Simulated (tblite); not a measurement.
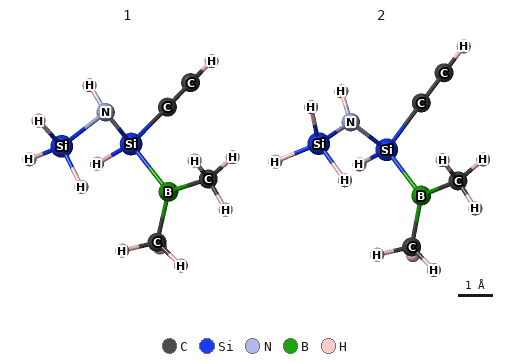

Two geometries of C4H12BNSi2, drawn at one scale. One is the start of a relaxation, the other its converged end. A ball-and-stick model, seen at a tilt.

The calculation used tblite 0.8.0, GFN2-xTB geometry optimisation, gas phase. 

Which of the two is the end point?

Answer. Structure 2 is the relaxed one. After 90 geometry steps the energy has fallen by 55.2 kJ/mol. The largest move after the best rigid fit is that of an H atom, 0.73 Å. Largest moves by element: H 0.73 Å, N 0.63 Å, C 0.36 Å, Si 0.34 Å, B 0.13 Å. Among the contacts that change: N–Si 1.795 → 1.723 Å, C–Si 1.821 → 1.865 Å, N–Si 1.794 → 1.757 Å, H–N 1.043 → 1.008 Å. Among the angles between lasting bonds that change: Si–N–Si 107.3° → 129.8°, B–Si–H 109.6° → 118.2°, Si–N–H 106.1° → 113.7°. The run took 0.86 s on 1 thread of Arm Neoverse V1, on a shared host.
